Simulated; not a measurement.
Single-point calculation, with input and output: SnGe4

- system: SnGe4 (10 atoms in the cell)
- method: DFT PBE, scalar-relativistic, plane waves, PAW, no spin polarisation

The structure was made by a generator, so it may or may not be a known phase. Figures and captions count atoms from 1; the log counts them from 0 in places.

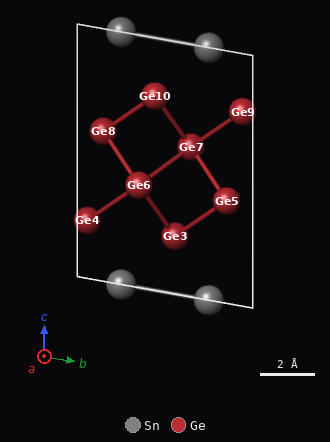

The structure (ball-and-stick view of the cell of the calculation, along the a axis; atoms are numbered from 1 in the order of the input).

## Input
```yaml
crystal:
  lattice:
    - [-2.3688804706, -2.3703437156, 0.0]
    - [-4.7377609411, 4.7406874311, 0.0]
    - [2.3688804706, 0.0, -9.3532480879]
  atoms:
    - { symbol: Sn, position: [0.5, 0.75, 1.0] }
    - { symbol: Sn, position: [0.5, 0.25, 0.0] }
    - { symbol: Ge, position: [0.1147385076, 0.5573692538, 0.2294770152] }
    - { symbol: Ge, position: [0.1147385076, 0.0573692538, 0.2294770152] }
    - { symbol: Ge, position: [0.7028884563, 0.8514442281, 0.4057769125] }
    - { symbol: Ge, position: [0.7028884563, 0.3514442281, 0.4057769125] }
    - { symbol: Ge, position: [0.2971115437, 0.6485557719, 0.5942230875] }
    - { symbol: Ge, position: [0.2971115437, 0.1485557719, 0.5942230875] }
    - { symbol: Ge, position: [0.8852614924, 0.9426307462, 0.7705229848] }
    - { symbol: Ge, position: [0.8852614924, 0.4426307462, 0.7705229848] }
basis:
  ecutwfc: 420
kpoints:
  mp_grid: { grid: [6, 4, 4] }
hamiltonian:
  xc: pbe
scf:
  occupations: { method: gaussian, width: 0.2 }
  lower_state_search: "off"
output:
  forces: true
  stress: true
  eigenvalues: true
```

Run on 1 thread of AMD EPYC (Zen 5), 192 GiB of memory available, shared host.

Launch command:
```bash
dft run input.yaml --threads 1 --pin off --max-ram 2560MiB --backend cpu --events-out ev --progress --plain --runs-dir out
```

## Log
```
Engine: dft, x86_64-unknown-linux-gnu
Pseudopotentials: kind: paw
Pseudopotential: Sn, paw, valence charge 14, recommended cutoff 420 eV (normal), Sn.paw
Pseudopotential: Ge, paw, valence charge 14, recommended cutoff 420 eV (normal), Ge.paw
Functional definition: PBE
  parameter kappa = 0.804
  parameter beta = 0.06672455060314922
  exchange = pbe_x(kappa = kappa, mu = beta*pi^2/3)
  correlation = pbe_c(beta = beta)
Crystal: 10 atoms, lattice volume = 210.076 Å³
Basis set: ecut = 420 eV, 4115 PW (Γ), exchange–correlation on 48×90×144 points (8 copies of the dense FFT grid, shifted against one another)
Bands: 84, of which v1, the nominal top of the filled ones, is band 70 counted from 1 (69 counted from 0)
Symmetry: 4 space group operations
Space group: Fmmm (ITA 69), of the structure as read, at distance tolerance 5.9e-5 Å
k-points: 52 of 96
Non-local potential: Sn, projectors of the file, l = 0: 2, l = 1: 2, l = 2: 2, l = 3: 2
Non-local potential: Ge, projectors of the file, l = 0: 2, l = 1: 2, l = 2: 3, l = 3: 1
PAW form: soft (Blöchl's): semilocal exchange-correlation on the pseudo side does not see the compensation charge
PAW one-centre angular grid: Sn, 590 points (default); XC on 64 Gauss nodes
PAW one-centre angular grid: Ge, 590 points (default); XC on 64 Gauss nodes
Initial density: superposition of atomic densities (neutral atoms: chi_scale 0, normalization atom), corrected by the library's trained network
Initial wavefunctions: pseudopotential atomic-orbital guess
Functional: x = pbe(κ = 0.804, μ = 0.2195149727645171), c = pbe(β = 0.06672455060314922)
SCF iter   1: F=—  HF=-46405.563550 eV  |F-HF|=—  |Δ(HF+E_count)|=         —  Δρ=1.33e-3  dr2=1.37e-2  ethr=1.77e-3  ⟨swp⟩=5.6  Hψ=15239  notcnv=0
preconditioner: auto → Kerker (q_TF=auto, 2.550 Å⁻¹)  [metal: Δε(μ)=0.006 eV  Ē_g=21.298 eV  σ=0.200 eV  W_gap=0.02  n_scr=60 (ndim 8)  ℏωp=30.3 eV  f_vac=0.000  D(μ)=4.94/eV (n_scr^D=24)]
SCF iter   2: F=—  HF=-46405.559088 eV  |F-HF|=—  |Δ(HF+E_count)|=   4.46e-3  Δρ=7.99e-4  dr2=5.47e-3  ethr=9.81e-6  ⟨swp⟩=2.0  Hψ=6131  notcnv=0
SCF iter   3: F=—  HF=-46405.558971 eV  |F-HF|=—  |Δ(HF+E_count)|=   1.17e-4  Δρ=3.80e-4  dr2=7.19e-4  ethr=3.91e-6  ⟨swp⟩=3.0  Hψ=7905  notcnv=0
SCF iter   4: F=—  HF=-46405.558728 eV  |F-HF|=—  |Δ(HF+E_count)|=   2.43e-4  Δρ=1.58e-4  dr2=6.17e-5  ethr=5.13e-7  ⟨swp⟩=2.0  Hψ=7753  notcnv=0
SCF iter   5: F=—  HF=-46405.558735 eV  |F-HF|=—  |Δ(HF+E_count)|=   6.59e-6  Δρ=7.62e-5  dr2=9.14e-6  ethr=4.41e-8  ⟨swp⟩=3.0  Hψ=8444  notcnv=0
SCF iter   6: F=—  HF=-46405.558733 eV  |F-HF|=—  |Δ(HF+E_count)|=   1.14e-6  Δρ=1.97e-5  dr2=6.66e-7  ethr=6.53e-9  ⟨swp⟩=2.0  Hψ=7750  notcnv=0
SCF iter   7: F=—  HF=-46405.558733 eV  |F-HF|=—  |Δ(HF+E_count)|=   4.35e-7  Δρ=9.18e-6  dr2=1.51e-7  ethr=7.14e-11  ⟨swp⟩=8.7  Hψ=19318  notcnv=0
SCF iter   8: F=-46405.558733 eV  HF=-46405.558733 eV  |F-HF|=2.47e-8  |Δ(HF+E_count)|=   8.24e-8  Δρ=3.26e-6  dr2=2.66e-8  ethr=7.14e-11  ⟨swp⟩=4.7  Hψ=14026  notcnv=0
SCF 1 converged in 8 iterations: F = -46405.558733 eV  dr2 = 2.66e-8
  greatest PAW one-centre occupation: 0.998 electrons in one spin orbital (limit 2), on the Ge atom at site 9 (counted from 0), in its partial waves of l = 2
SCF converged after 8 iterations
Free energy (F): -46405.558733 eV
Harris-Foulkes:  -46405.558733 eV  (|F-HF|=2.47e-8)
Internal energy: -46405.458808 eV  (E = F + TS)
E sigma→0 (E₀):  -46405.508771 eV
Entropy (-TS):   -0.099925 eV (-9.992 meV/atom)
Fermi energy:    10.698808 eV
--- Per-component energies (eV) ---
  E_band       = -1112.813276
  E_kinetic    = 1250.106078
  E_local      = -19409.293541  (includes V_loc(G=0)·N_el)
  E_nonlocal   = 3253.504055
  E_hartree    = 8825.851526
  E_xc         = -1369.229304
  E_vxc        = -706.861060  (∫ρ·V_xc dr)
  E_paw        = -24397.566122  (= ΣΔE_a)
  E_vpaw       = -3151.981272  (= ΣTr[D̂ρ^β])
  E_aug_tail   = 0.002519  (compensation charges beyond the density's cutoff)
  E_ewald      = -14558.834019
  E_smearing   = -0.099925  (= −TS)
  E_closure    = -0.000000  (closes the sum)
  Σ components = -46405.558733   (vs F -46405.558733, Δ=0.00e0)
--- Forces (eV/Å), atoms counted from 1 ---
  atom   1  Sn     0.00000000     0.00000000     0.00000000
  atom   2  Sn     0.00000000     0.00000000     0.00000000
  atom   3  Ge    -0.00591890    -0.00087897     0.04227832
  atom   4  Ge    -0.00591890    -0.00087897     0.04227832
  atom   5  Ge     0.00386600     0.00154529     0.02524380
  atom   6  Ge     0.00386600     0.00154529     0.02524380
  atom   7  Ge    -0.00386600    -0.00154529    -0.02524380
  atom   8  Ge    -0.00386600    -0.00154529    -0.02524380
  atom   9  Ge     0.00591890     0.00087897    -0.04227832
  atom  10  Ge     0.00591890     0.00087897    -0.04227832
  max |Σ_I F_I| component: 6.94e-18 eV/Å
--- Stress (GPa, compression-positive) ---
       -0.328779      -0.199878       0.046913
       -0.199878      -0.478142       0.122077
        0.046913       0.122077       0.496871
  P = ⅓ Tr σ = -0.1034 GPa (-1.034 kbar)
--- Band table (eV; the first three rows and the last of 52) ---
  k-point 0: bands = ["-14.0739", "-14.0737", "-14.0736", "-14.0529", "-14.0522", "-14.0500", "-14.0494", "-14.0476", "-14.0448", "-14.0447", "-14.0362", "-14.0360", "-14.0285", "-14.0284", "-14.0260", "-14.0236", "-14.0215", "-14.0165", "-14.0114", "-13.9984", "-13.9982", "-13.9929", "-13.9921", "-13.9920", "-13.9877", "-13.9876", "-13.9809", "-13.9807", "-13.9802", "-13.9799", "-13.9794", "-13.9777", "-13.9735", "-13.9730", "-13.9714", "-13.9560", "-13.9500", "-13.9483", "-13.9423", "-13.9422", "-10.8576", "-10.7996", "-10.7752", "-10.7734", "-10.7342", "-10.7136", "-10.7089", "-10.7037", "-10.6890", "-10.6766", "-1.9739", "-0.3824", "0.3796", "1.3185", "1.3774", "2.3172", "2.4807", "3.6690", "4.7758", "5.0307", "5.6836", "7.2592", "7.5354", "10.3975", "10.5070", "10.6125", "10.9105", "10.9180", "11.3247", "11.8449", "11.8509", "13.8519", "14.0154", "14.0349", "14.2677", "14.4944", "14.7078", "14.7784", "14.8434", "15.0497", "15.0539", "15.1818", "15.1864", "15.6200"]
  k-point 1: bands = ["-14.0739", "-14.0738", "-14.0736", "-14.0529", "-14.0524", "-14.0499", "-14.0494", "-14.0476", "-14.0448", "-14.0447", "-14.0362", "-14.0361", "-14.0286", "-14.0283", "-14.0260", "-14.0237", "-14.0216", "-14.0159", "-14.0115", "-13.9986", "-13.9980", "-13.9929", "-13.9921", "-13.9919", "-13.9877", "-13.9875", "-13.9809", "-13.9806", "-13.9805", "-13.9802", "-13.9793", "-13.9776", "-13.9734", "-13.9732", "-13.9712", "-13.9560", "-13.9501", "-13.9483", "-13.9423", "-13.9422", "-10.8576", "-10.7996", "-10.7752", "-10.7734", "-10.7342", "-10.7136", "-10.7089", "-10.7037", "-10.6890", "-10.6766", "-1.9106", "-0.7700", "1.0128", "1.2870", "1.4241", "2.1894", "2.6415", "3.4277", "3.5810", "6.1396", "6.2930", "6.4376", "8.7660", "9.0063", "9.7605", "10.8361", "10.8434", "11.7637", "12.0812", "12.0873", "12.2276", "12.4379", "13.4280", "13.9993", "14.0541", "14.0636", "14.0683", "14.6805", "14.8037", "15.3030", "15.4471", "15.5390", "15.5820", "16.3567"]
  k-point 2: bands = ["-14.0739", "-14.0738", "-14.0736", "-14.0528", "-14.0527", "-14.0499", "-14.0494", "-14.0475", "-14.0448", "-14.0447", "-14.0364", "-14.0359", "-14.0285", "-14.0284", "-14.0261", "-14.0237", "-14.0216", "-14.0154", "-14.0116", "-13.9985", "-13.9980", "-13.9928", "-13.9921", "-13.9920", "-13.9876", "-13.9876", "-13.9810", "-13.9809", "-13.9805", "-13.9802", "-13.9792", "-13.9776", "-13.9734", "-13.9731", "-13.9710", "-13.9560", "-13.9501", "-13.9484", "-13.9424", "-13.9421", "-10.8576", "-10.7996", "-10.7752", "-10.7734", "-10.7342", "-10.7136", "-10.7089", "-10.7037", "-10.6890", "-10.6766", "-1.8257", "-1.0353", "1.3185", "1.3775", "2.0545", "2.1745", "2.3170", "2.4809", "3.6690", "5.6835", "7.2592", "7.4633", "7.5355", "8.9676", "10.5069", "10.6125", "10.7773", "10.7847", "12.3898", "12.3960", "12.4619", "12.5008", "13.5128", "13.5177", "13.8519", "14.0153", "14.0349", "14.2679", "14.7079", "14.7783", "15.2440", "15.4800", "16.2065", "16.4863"]
  k-point 51: bands = ["-14.0689", "-14.0689", "-14.0677", "-14.0677", "-14.0589", "-14.0589", "-14.0582", "-14.0582", "-14.0334", "-14.0334", "-14.0323", "-14.0323", "-14.0175", "-14.0175", "-14.0173", "-14.0173", "-13.9993", "-13.9993", "-13.9989", "-13.9989", "-13.9927", "-13.9927", "-13.9922", "-13.9922", "-13.9856", "-13.9856", "-13.9848", "-13.9848", "-13.9812", "-13.9812", "-13.9808", "-13.9808", "-13.9623", "-13.9623", "-13.9614", "-13.9614", "-13.9507", "-13.9507", "-13.9503", "-13.9503", "-10.7658", "-10.7658", "-10.7629", "-10.7629", "-10.7351", "-10.7351", "-10.7344", "-10.7344", "-10.6616", "-10.6616", "2.0842", "2.0842", "2.1739", "2.1739", "2.9917", "2.9917", "3.2846", "3.2846", "4.3969", "4.3969", "6.6962", "6.6962", "7.4822", "7.4822", "8.4907", "8.4907", "8.9304", "8.9304", "9.0779", "9.0779", "10.6540", "10.6540", "10.8968", "10.8968", "11.2721", "11.2721", "11.8961", "11.8961", "12.6316", "12.6316", "13.4903", "13.4903", "14.3055", "14.3055"]
```

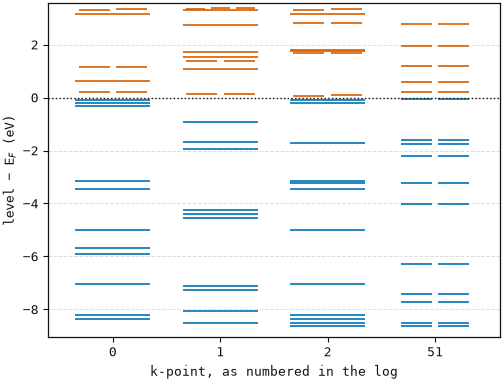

Kohn–Sham levels near the Fermi level (dotted) at the few k-points that the log prints; levels within 0.02 eV of each other stand side by side. The system is metallic on the full mesh.

## Key numbers

```json
{"quantity": "outcome", "value": "converged"}
{"quantity": "space group (tolerance 0.01 Å)", "value": "I4/mmm (139)"}
{"quantity": "electrons treated", "value": "140"}
{"quantity": "free energy", "value": "−46405.5587 eV"}
{"quantity": "Fermi energy", "value": "10.699 eV"}
{"quantity": "gap on the k-point mesh", "value": "none (metallic)"}
{"quantity": "pressure", "value": "−0.10 GPa"}
{"quantity": "largest force (length of the vector)", "value": "0.043 eV/Å"}
{"quantity": "wall time", "value": "19 s"}
{"quantity": "peak memory", "value": "0.9 GiB"}
```
